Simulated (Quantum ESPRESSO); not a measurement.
# Voltage at the next charge: Zr(0001), 4 layers, one monolayer of S on fcc sites against an electrode

How the rows were computed: Quantum ESPRESSO 7.5, PBE, GBRV ultrasoft; ESM with bc3, a metal electrode 6.17 Å above the top atoms; cell area 9.035 Å²; ions fixed. V is the potential energy of an electron at the electrode over the slab's Fermi level, divided by e, so that it equals the work function at zero charge; positive charge removes electrons.

```
charge (e a cell)  V (V)
                0  5.770
           0.0136  7.171
           0.0271  8.568
```

One more run was made and is withheld. What is V at a charge of 0.0542 e, and what capacitance do the rows imply?

By hand: The last two rows give dV/dq = (8.568 − 7.171)/(0.0271 − 0.0136) = 103.5 V/e, so C = 1602/(9.035 × 103.5) = 1.71 µF/cm², an effective gap of 8.854/1.71 = 5.17 Å. At constant C, V = 8.568 + 103.5 × 0.0271 = 11.37 V.

**The withheld run.** V = 11.388 V; the estimate misses by −0.02 V, 0.6 % of the step. Over the three intervals C goes 1.72, 1.71 and 1.70 µF/cm².

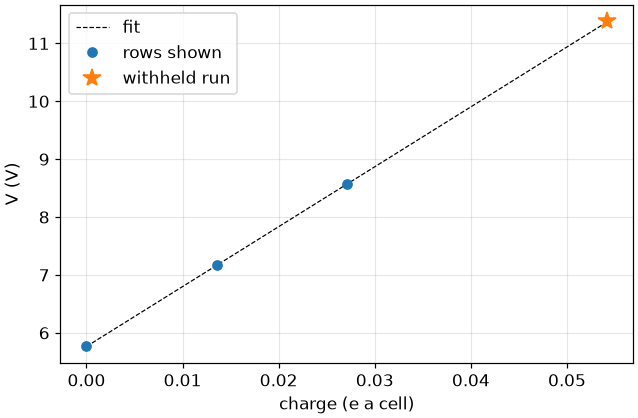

The rows shown, the fit and the withheld run.

Caveats: Vacuum fills the gap; a dielectric or electrolyte would change C. The slab is thin.

Wall times in the study that this comes from, which may hold more runs than are used here (Quantum ESPRESSO's pw.x, SCF, PBE, Zr4S, 5 atoms, k-mesh 12×12×1, cutoff 40 Ry): 4 runs, 79 s to 2 min each, on 4 MPI ranks of Arm Neoverse V2, shared host.

[Logs are printed without paths, hosts, clocks, repeated set-up lines and the standing remarks that a program may print on its own settings, such as how far it seeks lower states.]
